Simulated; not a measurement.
# Phonon dispersion of PbO

PbO in the hexagonal space group P6₃/mmc; a = 4.239 Å and c = 5.243 Å. The phonons were computed with PBEsol from force constants that density-functional perturbation theory gave on 3 × 3 × 2 wavevectors (a plane-wave cutoff of 420 eV and 9 × 9 × 4 k-points), at the computed lattice constants.

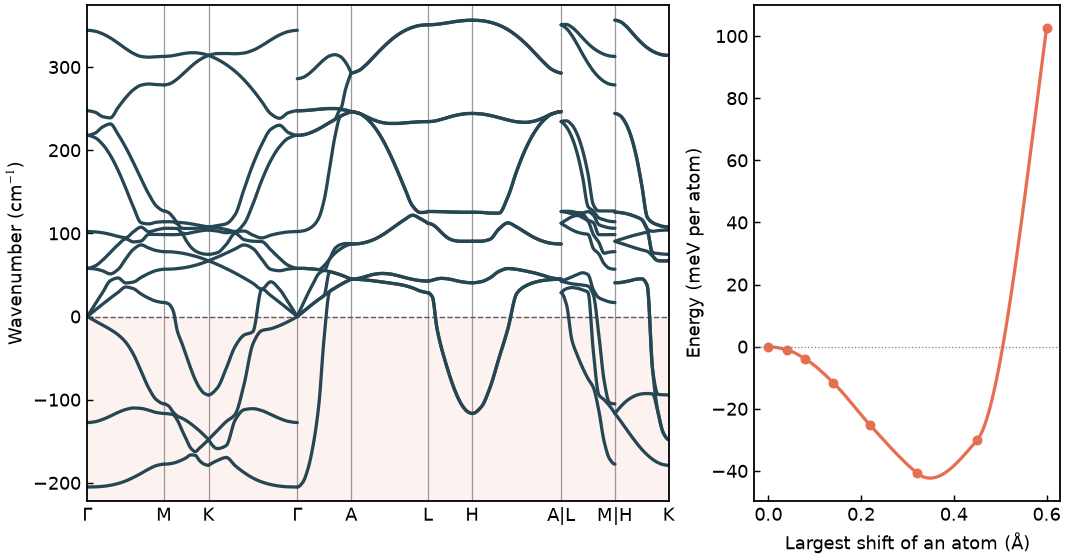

What lies below zero in the plot are imaginary frequencies. Four branches dip below zero; the softest mode has 205i cm⁻¹, at Γ. A static lattice of this kind isn't a minimum of the energy with PBEsol: displacing the atoms along the softest mode lowers it. The right-hand panel shows the energy as the atoms are moved along this pattern in the fixed cell: it falls to −40.6 meV per atom at a shift of about 0.32 Å and then rises again, one side of a double well. Interpolated over the whole Brillouin zone, roughly 15 % of the modes are imaginary. Whether the structure survives at higher temperature isn't settled by this: that takes anharmonic calculations.

The structure was drawn up for calculations; no measured crystal of this kind stands behind it.

Measured cost: 3.9 min on 4 threads of Arm Neoverse V1, shared host (DFPT phonons, PBEsol, PbO, 4 atoms, k-mesh 9×9×4, cutoff 420 eV, q-mesh 3×3×2).
